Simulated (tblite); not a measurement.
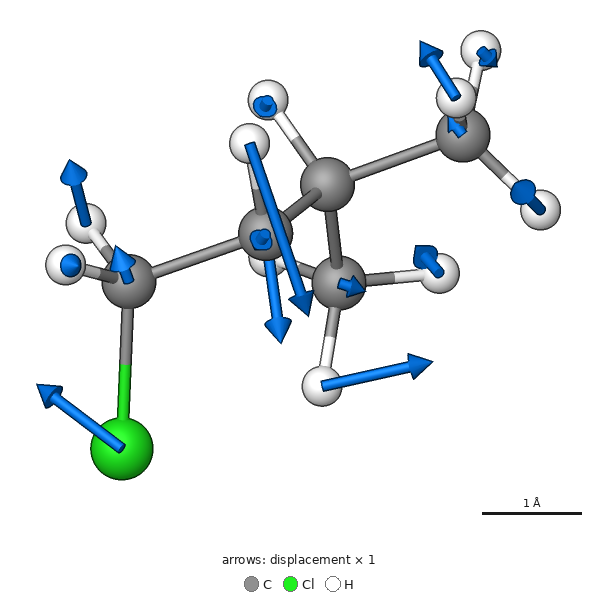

This is a relaxation of C₅H₁₀Cl (multiplicity 2). The starting structure is drawn; blue arrows show the displacements, at their true length. The two geometries are superimposed by the best rigid fit.

The picture is a ball-and-stick view, seen from a free direction.

Theory: GFN2-xTB geometry optimisation, gas phase (tblite 0.8.0). 

Q: What did the optimiser do to the structure, and how much energy did it gain?

A: After 141 geometry steps the energy has fallen by 128.3 kJ/mol. The atom that moves furthest after the best rigid fit is an H atom (1.89 Å). Largest moves by element: H 1.89 Å, Cl 1.17 Å, C 0.44 Å. Near-neighbour distances that change, for instance: C–Cl 1.762 → 1.926 Å, C–C 1.506 → 1.426 Å, C–C 1.477 → 1.540 Å, C–H 1.133 → 1.079 Å. Among the angles between lasting bonds that change: C–C–H 103.7° → 118.8°, C–C–C 109.7° → 123.0°, C–C–H 105.9° → 117.2°. Among other motions, groups turn about C–C by about 50°, C–C by about 30°. Cost: 0.65 s on 1 thread of Arm Neoverse V2, with other jobs on the host.
